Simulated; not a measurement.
# Ga: what a guessed cell relaxes into, part 2 of 3

The task: take a trial cell of Ga to zero force and stress.

DFT PBE, scalar-relativistic, plane waves, PAW. The steps go on from the part before.

### Step 3. A loose first relaxation

File input.yaml:

```yaml
crystal:
  lattice:
    - [-3.33322954, 3.33322954, 3.33322954]
    - [3.33322954, -3.33322954, 3.33322954]
    - [3.33322954, 3.33322954, -3.33322954]
  atoms:
    - { symbol: Ga, position: [0.0, 0.242, 0.242] }
    - { symbol: Ga, position: [0.242, 0.0, 0.242] }
    - { symbol: Ga, position: [0.0, 0.758, 0.758] }
    - { symbol: Ga, position: [0.758, 0.0, 0.758] }
    - { symbol: Ga, position: [0.242, 0.242, 0.0] }
    - { symbol: Ga, position: [0.758, 0.758, 0.0] }
basis:
  ecutwfc: 420
kpoints:
  mp_grid: { grid: [4, 4, 4] }
hamiltonian:
  xc: pbe
scf:
  occupations: { method: gaussian, width: 0.1 }
  lower_state_search: "off"
output:
  forces: true
  stress: true
  eigenvalues: true
relax:
  adjacent_minimum: "off"
  f_tol: 0.04
  max_steps: 70
  cell: { stress_tol: 0.4 }
```

Command:

```sh
$ dft run input.yaml --threads 1 --pin off --max-ram 2560MiB --backend cpu --events-out ev --progress --plain --runs-dir out
```

Standard output:

```text
Warning: RAYON_NUM_THREADS=1 ignored (pool sized by the plan → 1); use --threads N
Engine: dft, aarch64-unknown-linux-gnu
Pseudopotentials: kind: paw
Pseudopotential: Ga, paw, valence charge 13, recommended cutoff 420 eV (normal), Ga.paw
Functional definition: PBE
  parameter kappa = 0.804
  parameter beta = 0.06672455060314922
  exchange = pbe_x(kappa = kappa, mu = beta*pi^2/3)
  correlation = pbe_c(beta = beta)
Crystal: 6 atoms, lattice volume = 148.134 Å³
Basis set: ecut = 420 eV, 2899 PW (Γ), exchange–correlation on 80×80×80 points (8 copies of the dense FFT grid, shifted against one another)
Bands: 47, of which v1, the nominal top of the filled ones, is band 39 counted from 1 (38 counted from 0)
Symmetry: 48 space group operations
Space group: Im-3m (ITA 229), of the structure as read, at distance tolerance 5.3e-5 Å
k-points: 8 of 64
Non-local potential: Ga, projectors of the file, l = 0: 2, l = 1: 2, l = 2: 3, l = 3: 1
PAW form: soft (Blöchl's): semilocal exchange-correlation on the pseudo side does not see the compensation charge
PAW one-centre angular grid: Ga, 590 points (default); XC on 64 Gauss nodes
Initial density: superposition of atomic densities (neutral atoms: chi_scale 0, normalization atom), corrected by the library's trained network
Initial wavefunctions: pseudopotential atomic-orbital guess
Functional: x = pbe(κ = 0.804, μ = 0.2195149727645171), c = pbe(β = 0.06672455060314922)
SCF iter   1: F=—  HF=-22689.831388 eV  |F-HF|=—  |Δ(HF+E_count)|=         —  Δρ=5.18e-3  dr2=5.63e-2  ethr=1.77e-3  ⟨swp⟩=6.9  Hψ=1403  notcnv=0
preconditioner: auto → Resta (q_TF=auto, 2.452 Å⁻¹)  ε∞=4.0  [insulator: Δε(μ)=0.302 eV  Ē_g=15.634 eV  σ=0.100 eV  W_gap=0.58  n_scr=42 (ndim 8)  ℏωp=26.9 eV  f_vac=0.009  D(μ)=0.53/eV (n_scr^D=0)  ε∞_Penn≈4.0]
SCF iter   2: F=—  HF=-22689.828084 eV  |F-HF|=—  |Δ(HF+E_count)|=   3.30e-3  Δρ=3.14e-3  dr2=2.03e-2  ethr=7.22e-5  ⟨swp⟩=1.5  Hψ=480  notcnv=0  defer=2
SCF iter   3: F=—  HF=-22689.828114 eV  |F-HF|=—  |Δ(HF+E_count)|=   2.99e-5  Δρ=6.64e-4  dr2=1.13e-3  ethr=2.61e-5  ⟨swp⟩=1.9  Hψ=418  notcnv=0  defer=2
SCF iter   4: F=—  HF=-22689.828434 eV  |F-HF|=—  |Δ(HF+E_count)|=   3.19e-4  Δρ=3.53e-4  dr2=9.33e-5  ethr=1.45e-6  ⟨swp⟩=2.0  Hψ=671  notcnv=0  defer=2
SCF iter   5: F=—  HF=-22689.828401 eV  |F-HF|=—  |Δ(HF+E_count)|=   3.23e-5  Δρ=1.01e-4  dr2=1.44e-5  ethr=1.20e-7  ⟨swp⟩=2.0  Hψ=676  notcnv=0  defer=2
SCF iter   6: F=—  HF=-22689.828407 eV  |F-HF|=—  |Δ(HF+E_count)|=   5.95e-6  Δρ=2.73e-5  dr2=1.12e-6  ethr=1.85e-8  ⟨swp⟩=2.0  Hψ=677  notcnv=0  defer=2
SCF iter   7: F=-22689.828408 eV  HF=-22689.828408 eV  |F-HF|=3.59e-8  |Δ(HF+E_count)|=   1.11e-6  Δρ=4.39e-6  dr2=3.22e-8  ethr=1.28e-10  ⟨swp⟩=8.0  Hψ=1786  notcnv=0
SCF 1 converged in 7 iterations: F = -22689.828408 eV  dr2 = 3.22e-8
relax step   1: F+E_penalty+E_count = -22689.82840831 eV  Δ(F+E_penalty+E_count) = +0.000e0 eV  max|allowed force component| = 7.536e0 eV/Å  Δτ_max = 0.0000 Å  P = +21.247 GPa  Ω = 148.134 Å³  (7 SCF iters, dr2 threshold 1.00e-7 eV, accepted)
Crystal: 6 atoms, lattice volume = 129.147 Å³
Basis set: ecut = 420 eV, 2491 PW (Γ), exchange–correlation on 80×80×80 points (8 copies of the dense FFT grid, shifted against one another)
Initial density: handed on by an earlier stage of this run
Initial wavefunctions: those handed on with the density
iter 1 solved again at ethr=4.82e-4 eV; its pass at ethr=3.10e-3 eV (dr2=3.76e-1 eV) is discarded
SCF iter   1: F=—  HF=-22694.744184 eV  |F-HF|=—  |Δ(HF+E_count)|=         —  Δρ=1.62e-2  dr2=3.74e-1  ethr=4.82e-4  ⟨swp⟩=1.2  Hψ=1747  notcnv=0
preconditioner: auto → Resta (q_TF=auto, 2.508 Å⁻¹)  ε∞=4.4  [insulator: Δε(μ)=0.160 eV  Ē_g=15.569 eV  σ=0.100 eV  W_gap=0.74  n_scr=42 (ndim 8)  ℏωp=28.9 eV  f_vac=0.000  D(μ)=2.35/eV (n_scr^D=12)  ε∞_Penn≈4.4]
SCF iter   2: F=—  HF=-22694.678655 eV  |F-HF|=—  |Δ(HF+E_count)|=   6.55e-2  Δρ=9.25e-3  dr2=1.05e-1  ethr=4.80e-4  ⟨swp⟩=2.0  Hψ=468  notcnv=0
SCF iter   3: F=—  HF=-22694.661243 eV  |F-HF|=—  |Δ(HF+E_count)|=   1.74e-2  Δρ=1.48e-3  dr2=2.22e-3  ethr=1.35e-4  ⟨swp⟩=2.0  Hψ=495  notcnv=0
SCF iter   4: F=—  HF=-22694.660971 eV  |F-HF|=—  |Δ(HF+E_count)|=   2.71e-4  Δρ=7.06e-4  dr2=4.18e-4  ethr=2.84e-6  ⟨swp⟩=2.0  Hψ=699  notcnv=0
SCF iter   5: F=—  HF=-22694.660748 eV  |F-HF|=—  |Δ(HF+E_count)|=   2.24e-4  Δρ=2.08e-4  dr2=6.00e-5  ethr=5.36e-7  ⟨swp⟩=2.0  Hψ=682  notcnv=0
SCF iter   6: F=—  HF=-22694.660756 eV  |F-HF|=—  |Δ(HF+E_count)|=   8.74e-6  Δρ=4.72e-5  dr2=3.13e-6  ethr=7.70e-8  ⟨swp⟩=2.0  Hψ=684  notcnv=0
SCF iter   7: F=-22694.660758 eV  HF=-22694.660757 eV  |F-HF|=1.25e-7  |Δ(HF+E_count)|=   1.12e-6  Δρ=1.37e-5  dr2=2.27e-7  ethr=7.69e-10  ⟨swp⟩=6.5  Hψ=1642  notcnv=0
SCF 2 converged in 7 iterations: F = -22694.660758 eV  dr2 = 2.27e-7
relax step   2: F+E_penalty+E_count = -22694.66075756 eV  Δ(F+E_penalty+E_count) = -4.832e0 eV  max|allowed force component| = 4.261e0 eV/Å  Δτ_max = 0.1992 Å  P = +8.096 GPa  Ω = 129.147 Å³  energy of the carried Pulay correction = +6.333e-3 eV  (7 SCF iters, dr2 threshold 6.00e-7 eV, accepted)
Crystal: 6 atoms, lattice volume = 111.188 Å³
Basis set: ecut = 420 eV, 2171 PW (Γ), exchange–correlation on 80×80×80 points (8 copies of the dense FFT grid, shifted against one another)
iter 1 solved again at ethr=1.85e-4 eV; its pass at ethr=3.10e-3 eV (dr2=1.44e-1 eV) is discarded
SCF iter   1: F=—  HF=-22697.054974 eV  |F-HF|=—  |Δ(HF+E_count)|=         —  Δρ=1.52e-2  dr2=1.47e-1  ethr=1.85e-4  ⟨swp⟩=1.1  Hψ=1853  notcnv=0
preconditioner: auto → Kerker (q_TF=auto, 2.572 Å⁻¹)  [metal: Δε(μ)=0.093 eV  Ē_g=15.916 eV  σ=0.100 eV  W_gap=0.43  n_scr=42 (ndim 8)  ℏωp=31.1 eV  f_vac=0.000  D(μ)=1.58/eV (n_scr^D=12)]
SCF iter   2: F=—  HF=-22697.037841 eV  |F-HF|=—  |Δ(HF+E_count)|=   1.71e-2  Δρ=8.64e-3  dr2=6.05e-2  ethr=1.85e-4  ⟨swp⟩=1.0  Hψ=376  notcnv=0
SCF iter   3: F=—  HF=-22697.028534 eV  |F-HF|=—  |Δ(HF+E_count)|=   9.31e-3  Δρ=1.29e-3  dr2=1.58e-3  ethr=7.76e-5  ⟨swp⟩=3.0  Hψ=749  notcnv=0
SCF iter   4: F=—  HF=-22697.028519 eV  |F-HF|=—  |Δ(HF+E_count)|=   1.47e-5  Δρ=6.11e-4  dr2=2.79e-4  ethr=2.03e-6  ⟨swp⟩=2.0  Hψ=692  notcnv=0
SCF iter   5: F=—  HF=-22697.028183 eV  |F-HF|=—  |Δ(HF+E_count)|=   3.36e-4  Δρ=1.65e-4  dr2=4.91e-5  ethr=3.58e-7  ⟨swp⟩=2.0  Hψ=692  notcnv=0
SCF iter   6: F=—  HF=-22697.028181 eV  |F-HF|=—  |Δ(HF+E_count)|=   1.53e-6  Δρ=7.21e-5  dr2=5.97e-6  ethr=6.30e-8  ⟨swp⟩=3.0  Hψ=709  notcnv=0
SCF iter   7: F=-22697.028182 eV  HF=-22697.028182 eV  |F-HF|=1.03e-7  |Δ(HF+E_count)|=   5.14e-7  Δρ=1.28e-5  dr2=2.18e-7  ethr=7.69e-10  ⟨swp⟩=3.4  Hψ=1413  notcnv=0
SCF 3 converged in 7 iterations: F = -22697.028182 eV  dr2 = 2.18e-7
relax step   3: F+E_penalty+E_count = -22697.02818164 eV  Δ(F+E_penalty+E_count) = -2.367e0 eV  max|allowed force component| = 8.772e-1 eV/Å  Δτ_max = 0.1971 Å  P = +7.081 GPa  Ω = 111.188 Å³  energy of the carried Pulay correction = +1.318e-2 eV  (7 SCF iters, dr2 threshold 6.00e-7 eV, accepted)
Crystal: 6 atoms, lattice volume = 118.864 Å³
Basis set: ecut = 420 eV, 2315 PW (Γ), exchange–correlation on 80×80×80 points (8 copies of the dense FFT grid, shifted against one another)
iter 1 solved again at ethr=1.72e-5 eV; its pass at ethr=3.10e-3 eV (dr2=1.34e-2 eV) is discarded
SCF iter   1: F=—  HF=-22697.276051 eV  |F-HF|=—  |Δ(HF+E_count)|=         —  Δρ=3.27e-3  dr2=1.37e-2  ethr=1.72e-5  ⟨swp⟩=1.0  Hψ=1669  notcnv=0
preconditioner: auto → Kerker (q_TF=auto, 2.543 Å⁻¹)  [metal: Δε(μ)=0.094 eV  Ē_g=15.678 eV  σ=0.100 eV  W_gap=0.48  n_scr=42 (ndim 8)  ℏωp=30.1 eV  f_vac=0.000  D(μ)=2.33/eV (n_scr^D=12)]
SCF iter   2: F=—  HF=-22697.273736 eV  |F-HF|=—  |Δ(HF+E_count)|=   2.31e-3  Δρ=2.08e-3  dr2=5.72e-3  ethr=1.72e-5  ⟨swp⟩=1.6  Hψ=547  notcnv=0
SCF iter   3: F=—  HF=-22697.272925 eV  |F-HF|=—  |Δ(HF+E_count)|=   8.11e-4  Δρ=7.56e-4  dr2=7.10e-4  ethr=7.33e-6  ⟨swp⟩=2.4  Hψ=666  notcnv=0
SCF iter   4: F=—  HF=-22697.272378 eV  |F-HF|=—  |Δ(HF+E_count)|=   5.48e-4  Δρ=2.08e-4  dr2=5.57e-5  ethr=9.11e-7  ⟨swp⟩=2.0  Hψ=687  notcnv=0
SCF iter   5: F=—  HF=-22697.272380 eV  |F-HF|=—  |Δ(HF+E_count)|=   1.73e-6  Δρ=3.51e-5  dr2=3.26e-6  ethr=7.14e-8  ⟨swp⟩=2.0  Hψ=454  notcnv=0
SCF iter   6: F=-22697.272379 eV  HF=-22697.272380 eV  |F-HF|=2.14e-7  |Δ(HF+E_count)|=   4.85e-8  Δρ=1.71e-5  dr2=4.70e-7  ethr=7.69e-10  ⟨swp⟩=6.1  Hψ=1586  notcnv=0
SCF 4 converged in 6 iterations: F = -22697.272379 eV  dr2 = 4.70e-7
relax step   4: F+E_penalty+E_count = -22697.27237938 eV  Δ(F+E_penalty+E_count) = -2.442e-1 eV  max|allowed force component| = 5.960e-1 eV/Å  Δτ_max = 0.0051 Å  P = +2.784 GPa  Ω = 118.864 Å³  energy of the carried Pulay correction = +1.014e-2 eV  (6 SCF iters, dr2 threshold 6.00e-7 eV, accepted)
Crystal: 6 atoms, lattice volume = 126.446 Å³
iter 1 solved again at ethr=2.22e-5 eV; its pass at ethr=3.10e-3 eV (dr2=1.73e-2 eV) is discarded
SCF iter   1: F=—  HF=-22697.386645 eV  |F-HF|=—  |Δ(HF+E_count)|=         —  Δρ=3.48e-3  dr2=1.76e-2  ethr=2.22e-5  ⟨swp⟩=1.0  Hψ=1677  notcnv=0
preconditioner: auto → Resta (q_TF=auto, 2.517 Å⁻¹)  ε∞=4.6  [insulator: Δε(μ)=0.122 eV  Ē_g=15.441 eV  σ=0.100 eV  W_gap=0.53  n_scr=42 (ndim 8)  ℏωp=29.2 eV  f_vac=0.000  D(μ)=1.38/eV (n_scr^D=12)  ε∞_Penn≈4.6]
SCF iter   2: F=—  HF=-22697.382832 eV  |F-HF|=—  |Δ(HF+E_count)|=   3.81e-3  Δρ=1.96e-3  dr2=4.48e-3  ethr=2.22e-5  ⟨swp⟩=2.8  Hψ=705  notcnv=0
SCF iter   3: F=—  HF=-22697.382269 eV  |F-HF|=—  |Δ(HF+E_count)|=   5.63e-4  Δρ=5.73e-4  dr2=3.83e-4  ethr=5.74e-6  ⟨swp⟩=2.0  Hψ=690  notcnv=0
SCF iter   4: F=—  HF=-22697.382004 eV  |F-HF|=—  |Δ(HF+E_count)|=   2.65e-4  Δρ=2.41e-4  dr2=4.19e-5  ethr=4.91e-7  ⟨swp⟩=2.0  Hψ=687  notcnv=0
SCF iter   5: F=-22697.382010 eV  HF=-22697.382010 eV  |F-HF|=2.10e-7  |Δ(HF+E_count)|=   5.34e-6  Δρ=2.42e-5  dr2=5.45e-7  ethr=7.69e-10  ⟨swp⟩=4.1  Hψ=1892  notcnv=0
SCF 5 converged in 5 iterations: F = -22697.382010 eV  dr2 = 5.45e-7
relax step   5: F+E_penalty+E_count = -22697.38201001 eV  Δ(F+E_penalty+E_count) = -1.096e-1 eV  max|allowed force component| = 3.480e-2 eV/Å  Δτ_max = 0.0259 Å  P = +0.016 GPa  Ω = 126.446 Å³  energy of the carried Pulay correction = +7.305e-3 eV  (5 SCF iters, dr2 threshold 6.00e-7 eV, accepted)
Initial wavefunctions: pseudopotential atomic-orbital guess (no wavefunctions were taken with the density)
iter 1 solved again at ethr=3.24e-8 eV; its pass at ethr=3.10e-3 eV (dr2=2.53e-5 eV) is discarded
SCF iter   1: F=—  HF=-22697.376620 eV  |F-HF|=—  |Δ(HF+E_count)|=         —  Δρ=2.11e-4  dr2=2.15e-5  ethr=3.24e-8  ⟨swp⟩=3.0  Hψ=2180  notcnv=0
preconditioner: auto → Kerker (q_TF=auto, 2.517 Å⁻¹)  [metal: Δε(μ)=0.108 eV  Ē_g=15.395 eV  σ=0.100 eV  W_gap=0.48  n_scr=42 (ndim 8)  ℏωp=29.2 eV  f_vac=0.000  D(μ)=1.47/eV (n_scr^D=12)]
SCF iter   2: F=—  HF=-22697.376619 eV  |F-HF|=—  |Δ(HF+E_count)|=   7.15e-7  Δρ=2.30e-4  dr2=3.13e-5  ethr=2.76e-8  ⟨swp⟩=2.0  Hψ=616  notcnv=0
SCF iter   3: F=—  HF=-22697.376623 eV  |F-HF|=—  |Δ(HF+E_count)|=   3.74e-6  Δρ=5.98e-5  dr2=2.38e-6  ethr=2.76e-8  ⟨swp⟩=2.0  Hψ=667  notcnv=0
SCF iter   4: F=—  HF=-22697.376611 eV  |F-HF|=—  |Δ(HF+E_count)|=   1.27e-5  Δρ=1.09e-5  dr2=1.47e-7  ethr=3.05e-9  ⟨swp⟩=2.0  Hψ=693  notcnv=0
SCF iter   5: F=—  HF=-22697.376611 eV  |F-HF|=—  |Δ(HF+E_count)|=   2.61e-7  Δρ=2.35e-6  dr2=1.05e-8  ethr=1.89e-10  ⟨swp⟩=2.0  Hψ=693  notcnv=0
SCF iter   6: F=-22697.376611 eV  HF=-22697.376611 eV  |F-HF|=2.36e-10  |Δ(HF+E_count)|=  4.87e-10  Δρ=6.53e-7  dr2=1.04e-9  ethr=4.92e-12  ⟨swp⟩=4.0  Hψ=1348  notcnv=0
SCF 6 converged in 6 iterations: F = -22697.376611 eV  dr2 = 1.04e-9
relax step   6: F+E_penalty+E_count = -22697.37661080 eV  Δ(F+E_penalty+E_count) = +5.399e-3 eV  max|allowed force component| = 3.468e-2 eV/Å  Δτ_max = 0.0000 Å  P = -0.004 GPa  Ω = 126.446 Å³  stress off target by 3.89e-3 GPa  SCF on the basis re-selected at this cell (its energy is not comparable with the rows above)  (6 SCF iters)
basis re-selected at this cell: Δ(F+E_penalty+E_count) = +5.399e-3 eV, ΔP = -0.020 GPa vs the last step (what re-selecting the basis moved, of the pressure what is left beyond the Pulay correction that the steps carried, after the strain that the cell walked since its last selection, with what the two solves' SCF thresholds leave and, on support functions, any second-order correction that the steps lacked; it is no measure of the basis error at this ecutwfc). This SCF's stress stands 3.89e-3 GPa from its target on what of the cell is left free (relax.cell.stress_tol is 4.00e-1 GPa) and its largest allowed force component is 3.47e-2 eV/Å (relax.f_tol is 4.00e-2 eV/Å): within both
SCF converged after 6 iterations
Free energy (F): -22697.376611 eV
Harris-Foulkes:  -22697.376611 eV  (|F-HF|=2.36e-10)
Internal energy: -22697.369248 eV  (E = F + TS)
E sigma→0 (E₀):  -22697.372929 eV
Entropy (-TS):   -0.007363 eV (-1.227 meV/atom)
Fermi energy:    8.093178 eV
--- Per-component energies (eV) ---
  E_band       = -330.255061
  E_kinetic    = 687.224684
  E_local      = -11641.507011  (includes V_loc(G=0)·N_el)
  E_nonlocal   = 2533.098848
  E_hartree    = 5436.536563
  E_xc         = -414.836840
  E_vxc        = -347.023774  (∫ρ·V_xc dr)
  E_paw        = -11913.939498  (= ΣΔE_a)
  E_vpaw       = -2435.122221  (= ΣTr[D̂ρ^β])
  E_aug_tail   = -0.000643  (compensation charges beyond the density's cutoff)
  E_ewald      = -7383.945350
  E_smearing   = -0.007363  (= −TS)
  E_closure    = -0.000000  (closes the sum)
  Σ components = -22697.376611   (vs F -22697.376611, Δ=0.00e0)
--- Forces (eV/Å), atoms counted from 1 ---
  atom   1  Ga     0.03468268    -0.00000000     0.00000000
  atom   2  Ga     0.00000000     0.03468268     0.00000000
  atom   3  Ga    -0.03468268    -0.00000000    -0.00000000
  atom   4  Ga     0.00000000    -0.03468268    -0.00000000
  atom   5  Ga     0.00000000     0.00000000     0.03468268
  atom   6  Ga     0.00000000    -0.00000000    -0.03468268
  max |Σ_I F_I| component: 1.85e-17 eV/Å
--- Stress (GPa, compression-positive) ---
       -0.003885      -0.000000       0.000000
        0.000000      -0.003885      -0.000000
        0.000000      -0.000000      -0.003885
  P = ⅓ Tr σ = -0.0039 GPa (-0.039 kbar)
--- Band table (eV; the first three rows and the last of 8) ---
  k-point 0: bands = ["-7.0823", "-6.8166", "-6.8166", "-6.8166", "-6.8054", "-6.8054", "-6.7634", "-6.7634", "-6.7634", "-6.7537", "-6.7537", "-6.7537", "-6.7425", "-6.7425", "-6.6939", "-6.6300", "-6.6300", "-6.6300", "-6.5958", "-6.5958", "-6.5958", "-6.5945", "-6.5945", "-6.5191", "-6.4393", "-6.4393", "-6.4393", "-6.3912", "-6.3912", "-6.3912", "-2.3141", "3.8263", "3.8263", "4.0582", "4.0582", "4.0582", "4.3563", "7.4021", "7.4021", "7.4021", "7.6009", "7.6009", "7.6009", "12.6080", "12.6080", "12.6080", "13.8253"]
  k-point 1: bands = ["-7.0327", "-6.8733", "-6.8714", "-6.8416", "-6.8275", "-6.8272", "-6.7841", "-6.7675", "-6.7563", "-6.7342", "-6.7269", "-6.7185", "-6.7142", "-6.7079", "-6.7028", "-6.6387", "-6.6337", "-6.6097", "-6.6042", "-6.6020", "-6.5920", "-6.5420", "-6.5388", "-6.5194", "-6.4733", "-6.4428", "-6.4387", "-6.4142", "-6.4065", "-6.4020", "-1.8919", "1.7283", "2.8483", "3.3868", "3.6546", "5.4924", "6.0101", "6.0828", "7.4141", "8.5192", "8.6187", "9.8880", "9.9597", "10.3792", "10.7226", "13.0029", "14.1901"]
  k-point 2: bands = ["-6.9418", "-6.9088", "-6.9082", "-6.9033", "-6.8586", "-6.8319", "-6.7926", "-6.7599", "-6.7553", "-6.7428", "-6.7194", "-6.6986", "-6.6977", "-6.6803", "-6.6562", "-6.6460", "-6.6379", "-6.6074", "-6.6035", "-6.5907", "-6.5845", "-6.5199", "-6.5158", "-6.5029", "-6.4956", "-6.4678", "-6.4593", "-6.4459", "-6.4304", "-6.3752", "-0.9996", "0.0540", "2.4662", "3.0018", "3.3610", "5.5028", "7.1362", "7.2575", "7.6617", "7.6619", "10.4190", "10.5586", "10.6548", "11.6808", "11.9587", "12.6563", "12.9960"]
  k-point 7: bands = ["-7.0791", "-6.8478", "-6.8478", "-6.8478", "-6.8069", "-6.8069", "-6.7696", "-6.7687", "-6.7687", "-6.7687", "-6.7539", "-6.7539", "-6.7539", "-6.7393", "-6.7393", "-6.6155", "-6.6155", "-6.6155", "-6.5694", "-6.5694", "-6.5590", "-6.5449", "-6.5449", "-6.5449", "-6.4388", "-6.4388", "-6.4388", "-6.3921", "-6.3921", "-6.3921", "-0.3643", "1.6308", "1.6308", "2.2765", "2.2765", "2.2765", "6.6980", "9.4765", "9.4765", "9.4765", "9.9047", "9.9047", "9.9047", "13.7596", "14.6255", "14.6255", "14.6255"]
--- Relaxed structure (5 steps of the walk, 5 accepted, 1 SCFs on fresh bases) ---
  F+E_penalty+E_count = -22697.37661080 eV   max|allowed force component| = 3.468e-2 eV/Å   (the final SCF, on the basis selected at the relaxed cell)
  cell:  # Å, volume = 126.4463 Å³
    - [-3.16190403106015, 3.16190403106015, 3.1619040310601494]
    - [3.16190403106015, -3.16190403106015, 3.1619040310601494]
    - [3.16190403106015, 3.16190403106015, -3.1619040310601494]
  atoms:
    - { symbol: Ga, position: [2.3769501193308946e-34, 0.30610218275898105, 0.30610218275898105] }
    - { symbol: Ga, position: [0.30610218275898105, -4.336943733695975e-20, 0.30610218275898105] }
    - { symbol: Ga, position: [1.4591881037099181e-33, 0.693897817241019, 0.693897817241019] }
    - { symbol: Ga, position: [0.693897817241019, -4.336943733695994e-20, 0.693897817241019] }
    - { symbol: Ga, position: [0.30610218275898105, 0.30610218275898105, -4.3369437336959254e-20] }
    - { symbol: Ga, position: [0.6938978172410191, 0.6938978172410191, -4.3369437336958375e-20] }
```

It took 20 s on 1 thread of Arm Neoverse V2, shared host; peak memory 0.38 GiB.

Relaxation path:

```
step  E - E(step 1) (eV/cell)  largest force component (eV/Å)  pressure (GPa)  volume (Å³)
   1                   0.0000                          7.5361           21.25       148.13
   2                  -4.8324                          4.2610            8.10       129.15
   3                  -7.1998                          0.8772            7.08       111.19
   4                  -7.4440                          0.5960            2.78       118.86
   5                  -7.5536                          0.0348            0.02       126.45
   6                  -7.5482                          0.0347            0.00       126.45
```

Step 1 is the start. Step 6 repeats the geometry before it on a plane-wave basis chosen anew for that cell, so its energy need not be comparable with the rows above.

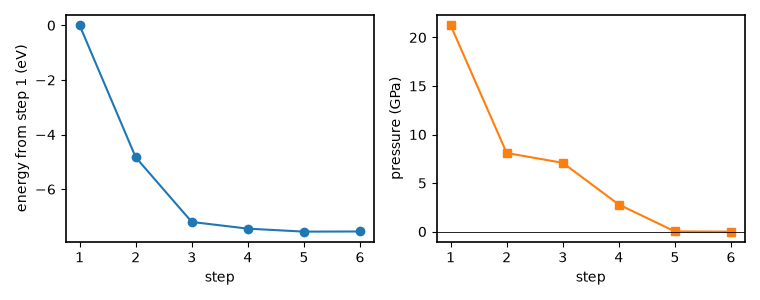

Energy and pressure along the relaxation.

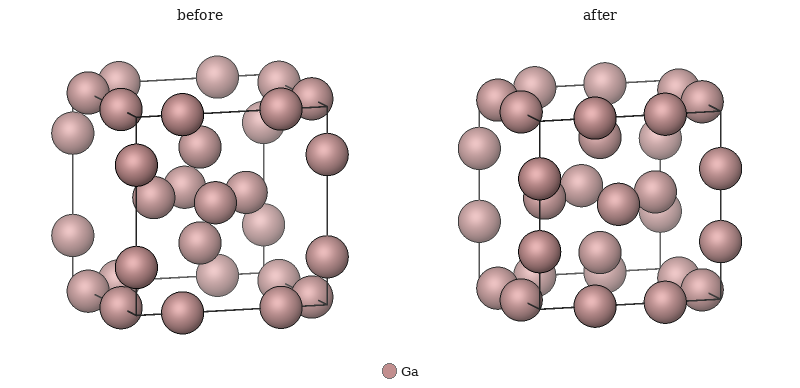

The structure before (left) and after (right) the relaxation, drawn at the same scale.

Lengths and angles in the start's conventional setting:

|  | before | after | change |
| --- | --- | --- | --- |
| a (Å) | 6.666 | 6.324 | -5.1 % |
| b (Å) | 6.666 | 6.324 | -5.1 % |
| c (Å) | 6.666 | 6.324 | -5.1 % |
| volume (Å³/atom) | 24.69 | 21.07 | -14.6 % |
| shortest distance (Å) | 2.282 | 2.452 | +7.5 % |
| space group (0.01 Å) | Im-3m | Im-3m | same |

Forces and stress were held to the start's 48 operations: a distortion of lower symmetry was not tested.

(Continued in part 3 of 3.)
